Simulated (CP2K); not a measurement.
**doublet NOF+: levels of theory compared**

We compute a comparison of 4 runs (AM1, GFN1-xTB, PM3, PM6) of doublet NOF+. 

The results are computed with CP2K 2026.2.

4 further runs of the same task are left out: 2 that didn't finish, 2 set aside as unsound or not needed.

## (1) The structure to begin with

The species is NOF+ (3 atoms), meant as a doublet with charge +1. As SMILES of the parent species, `O=NF`. The shape is that of a PBE0-D4/def2-TZVP optimisation. That shape belongs to the parent species and isn't relaxed for this state.

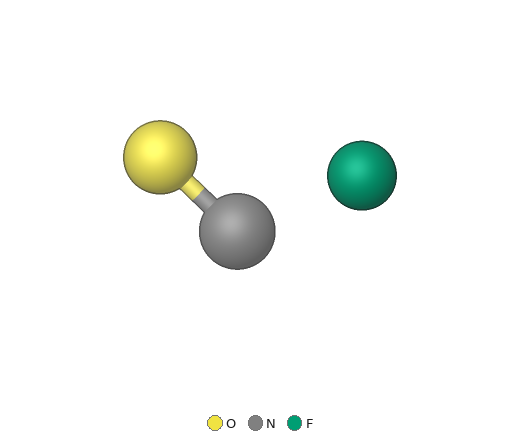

The structure, seen from a chosen angle (oxygen yellow, nitrogen grey, fluorine teal).

## (2) The energy at AM1 (run 1)

Contents of molecule.xyz:

```xyz
3

O      0.868350     0.242970     0.504740
N      0.148930    -0.482540     0.029910
F     -1.017290     0.239580    -0.534650
```

Contents of run.inp:

```
&GLOBAL
   PROJECT run
   RUN_TYPE ENERGY
   PRINT_LEVEL MEDIUM
&END GLOBAL

&FORCE_EVAL
   METHOD QS
   &DFT
      CHARGE 1
      MULTIPLICITY 2
      UNRESTRICTED_KOHN_SHAM T
      &QS
         METHOD AM1
         EPS_DEFAULT 1.0E-10
         &SE
            &COULOMB
               CUTOFF [angstrom] 50
               RC_RANGE [angstrom] 0
            &END COULOMB
            &EXCHANGE
               CUTOFF [angstrom] 50
               RC_RANGE [angstrom] 0
            &END EXCHANGE
         &END SE
      &END QS
      &POISSON
         PERIODIC NONE
         POISSON_SOLVER ANALYTIC
      &END POISSON
      &SCF
         SCF_GUESS ATOMIC
         EPS_SCF 1.0E-07
         MAX_SCF 50
         &OT
            MINIMIZER CG
            PRECONDITIONER FULL_ALL
         &END OT
         &OUTER_SCF
            EPS_SCF 1.0E-07
            MAX_SCF 10
         &END OUTER_SCF
      &END SCF
      &PRINT
         &MOMENTS
            PERIODIC F
            REFERENCE COM
            MAX_MOMENT 1
         &END MOMENTS
         &MO_CUBES
            NLUMO 5
            NHOMO -1
            WRITE_CUBE F
         &END MO_CUBES
         &HIRSHFELD OFF
         &END HIRSHFELD
      &END PRINT
   &END DFT
   &SUBSYS
      &CELL
         ABC 11.9 10.7 11
         PERIODIC NONE
      &END CELL
      &TOPOLOGY
         COORD_FILE_NAME molecule.xyz
         COORD_FILE_FORMAT XYZ
         &CENTER_COORDINATES
         &END CENTER_COORDINATES
      &END TOPOLOGY
   &END SUBSYS
&END FORCE_EVAL
```

Started as:

```sh
OMP_NUM_THREADS=1 cp2k.psmp -i run.inp -o run.out
```

Standard output:

```text
CP2K| version string:                                       CP2K version 2026.2
[...]
 GLOBAL| Method name                                                        CP2K
[...]
 GLOBAL| Run type                                                         ENERGY
[...]
                             - Atoms:                                          3
[...]
                             - Spherical basis functions:                     12
[...]
 Number of electrons:                                                          9
[...]
     1 OT CG       0.15E+00    0.0     0.22966408       -33.7577721640 -3.38E+01
[...]
    22 OT CG       0.64E+00    0.0     0.00000008       -36.6649214162 -3.79E-12
  *** SCF run converged in    22 steps ***
  Core-core repulsion energy [eV]:                            856.89850394419670
  Core Hamiltonian energy [eV]:                             -1591.52172676214377
  Two-electron integral energy [eV]:                         -526.16005581918353
  Electronic energy [eV]:                                   -1854.60175467173553
  Total energy [eV]:                                         -997.70325072753872
  Atomic reference energy [eV]:                              1009.09985973476091
  Heat of formation [kcal/mol]:                               262.81206795504909
[...]
 SE_DIPOLE| Moment [Debye]         -1.21265688       0.60264242      -0.60306137
 SE_DIPOLE| Derivative [a.u.]       0.00000000       0.00000000       0.00000000
 *** WARNING in qs_scf_post_se.F:140 :: Printing of MO cube files not ***
 *** implemented for Semi-Empirical method.                           ***
 ENERGY| Total FORCE_EVAL ( QS ) energy [hartree]            -36.664921416231195
[...]
```

It took 1.3 s on 1 thread of Arm Neoverse V2, shared host.

## (3) The energy at GFN1-xTB (run 2)

Contents of gas.inp:

```
&GLOBAL
  PROJECT_NAME gas
  RUN_TYPE ENERGY
  PRINT_LEVEL MEDIUM
&END GLOBAL

&FORCE_EVAL
  METHOD Quickstep
  &DFT
    CHARGE 1
    MULTIPLICITY 2
    LSD T
    &QS
      METHOD XTB
      EPS_DEFAULT 1.0E-10
      &XTB
        GFN_TYPE 1
        CHECK_ATOMIC_CHARGES F
      &END XTB
    &END QS
    &POISSON
      PERIODIC NONE
      POISSON_SOLVER ANALYTIC
    &END POISSON
    # SCF settings
    &SCF
      SCF_GUESS ATOMIC
      EPS_SCF 1.0E-06
      MAX_SCF 40
      &OT ON
        MINIMIZER DIIS
        PRECONDITIONER FULL_ALL
      &END OT
      &OUTER_SCF
        EPS_SCF 1.0E-06
        MAX_SCF 10
      &END OUTER_SCF
    &END SCF
    &PRINT
      &MOMENTS
        PERIODIC F
        REFERENCE COM
        MAX_MOMENT 1
      &END MOMENTS
      &MO_CUBES
        NLUMO 5
        NHOMO -1
        WRITE_CUBE F
      &END MO_CUBES
      &HIRSHFELD OFF
      &END HIRSHFELD
    &END PRINT
  &END DFT
  # atoms, cell and kinds
  &SUBSYS
    &CELL
      ABC [angstrom] 17.9 16.7 17
      PERIODIC NONE
    &END CELL
    &COORD
      O      9.892820     8.712755     9.019695
      N      9.173400     7.987245     8.544865
      F      8.007180     8.709365     7.980305
    &END COORD
  &END SUBSYS
&END FORCE_EVAL
```

Started as:

```sh
OMP_NUM_THREADS=1 cp2k.psmp -i gas.inp > gas.out 2>&1
```

Standard output:

```text
CP2K| version string:                                       CP2K version 2026.2
[...]
 GLOBAL| Method name                                                        CP2K
[...]
 GLOBAL| Run type                                                         ENERGY
[...]
                             - Atoms:                                          3
[...]
                             - Spherical basis functions:                     12
[...]
 Number of electrons:                                                          9
[...]
     1 OT DIIS     0.15E+00    0.0     0.13030564       -12.0018736685 -1.20E+01
[...]
    15 OT DIIS     0.15E+00    0.0     0.00000057       -12.1822164415 -4.87E-11
  *** SCF run converged in    15 steps ***
[...]
 TB_DIPOLE| Moment [Debye]          0.88327047      -1.92892205       0.27821369
 TB_DIPOLE| Derivative [a.u.]       0.00000000       0.00000000       0.00000000
[...]
 ENERGY| Total FORCE_EVAL ( QS ) energy [hartree]            -12.182216441482877
[...]
```

Run time: 0.42 s. Hardware: 1 thread of Arm Neoverse V2, shared host.

Run 3 isn't shown in full; the table further down has it.

## (4) The energy at PM6 (run 4)

Contents of job.inp:

```
&GLOBAL
    PROJECT job
    RUN_TYPE ENERGY
    PRINT_LEVEL MEDIUM
&END GLOBAL

&FORCE_EVAL
    METHOD QS
    &DFT
        CHARGE 1
        MULTIPLICITY 2
        UNRESTRICTED_KOHN_SHAM T
        &QS
            METHOD PM6
            EPS_DEFAULT 1.0E-10
            &SE
                &COULOMB
                    CUTOFF [angstrom] 50
                    RC_RANGE [angstrom] 0
                &END COULOMB
                &EXCHANGE
                    CUTOFF [angstrom] 50
                    RC_RANGE [angstrom] 0
                &END EXCHANGE
            &END SE
        &END QS
        ! isolated system
        &POISSON
            PERIODIC NONE
            POISSON_SOLVER ANALYTIC
        &END POISSON
        ! SCF settings
        &SCF
            SCF_GUESS ATOMIC
            EPS_SCF 1.0E-07
            MAX_SCF 40
            &OT ON
                MINIMIZER DIIS
                PRECONDITIONER FULL_SINGLE_INVERSE
            &END OT
            &OUTER_SCF
                EPS_SCF 1.0E-07
                MAX_SCF 5
            &END OUTER_SCF
        &END SCF
        ! extra output
        &PRINT
            &MOMENTS
                PERIODIC F
                REFERENCE COM
                MAX_MOMENT 1
            &END MOMENTS
            &MO_CUBES
                NLUMO 3
                NHOMO -1
                WRITE_CUBE F
            &END MO_CUBES
            &HIRSHFELD OFF
            &END HIRSHFELD
        &END PRINT
    &END DFT
    &SUBSYS
        ! vacuum box
        &CELL
            ABC [angstrom] 17.9 16.7 17
            PERIODIC NONE
        &END CELL
        &COORD
            O      9.892820     8.712755     9.019695
            N      9.173400     7.987245     8.544865
            F      8.007180     8.709365     7.980305
        &END COORD
    &END SUBSYS
&END FORCE_EVAL
```

Started as:

```sh
OMP_NUM_THREADS=1 cp2k.psmp -i job.inp > job.out 2>&1
```

Standard output:

```text
CP2K| version string:                                       CP2K version 2026.2
[...]
 GLOBAL| Method name                                                        CP2K
[...]
 GLOBAL| Run type                                                         ENERGY
[...]
                             - Atoms:                                          3
[...]
                             - Spherical basis functions:                     12
[...]
 Number of electrons:                                                          9
[...]
     1 OT DIIS     0.80E-01    0.0     0.26508415       -31.6238758123 -3.16E+01
[...]
    10 OT DIIS     0.80E-01    0.0     0.00000006       -34.0851757520 -1.56E-12
  *** SCF run converged in    10 steps ***
  Core-core repulsion energy [eV]:                            794.28168647112363
  Core Hamiltonian energy [eV]:                             -1472.26490510436292
  Two-electron integral energy [eV]:                         -499.04316514602817
  Electronic energy [eV]:                                   -1721.78648767737695
  Total energy [eV]:                                         -927.50480120625343
  Atomic reference energy [eV]:                               938.53826023476074
  Heat of formation [kcal/mol]:                               254.43762983723738
[...]
 SE_DIPOLE| Moment [Debye]         -1.17258825      -0.25396082      -0.67356778
 SE_DIPOLE| Derivative [a.u.]       0.00000000       0.00000000       0.00000000
 *** WARNING in qs_scf_post_se.F:140 :: Printing of MO cube files not ***
 *** implemented for Semi-Empirical method.                           ***
 ENERGY| Total FORCE_EVAL ( QS ) energy [hartree]            -34.085175752014571
[...]
```

Wall time 1.1 s (1 thread of Arm Neoverse V2, shared host).

## (5) Overview of the runs

| run | level | SCF convergence threshold | iteration cap | energy (Eh) | heat of formation (kcal/mol) | wall time |
| --- | --- | --- | --- | --- | --- | --- |
| 1 | AM1 | 1e-07 | 50 | -36.664921 | 262.8 | 1.3 s |
| 2 | GFN1-xTB | 1e-06 | 40 | -12.182216 | – | 0.42 s |
| 3 | PM3 | 1e-06 | 100 | -32.386385 | 265.1 | 0.22 s |
| 4 | PM6 | 1e-07 | 40 | -34.085176 | 254.4 | 1.1 s |

## (6) Outcome

| quantity | value |
| --- | --- |
| run 4: total energy | -34.08518 Eh |
| run 4: heat of formation | 254.4 kcal/mol |

In words: Force-field and semi-empirical energies have zeros of their own, so their totals don't compare. All runs together took 3 s, the longest 1.3 s.
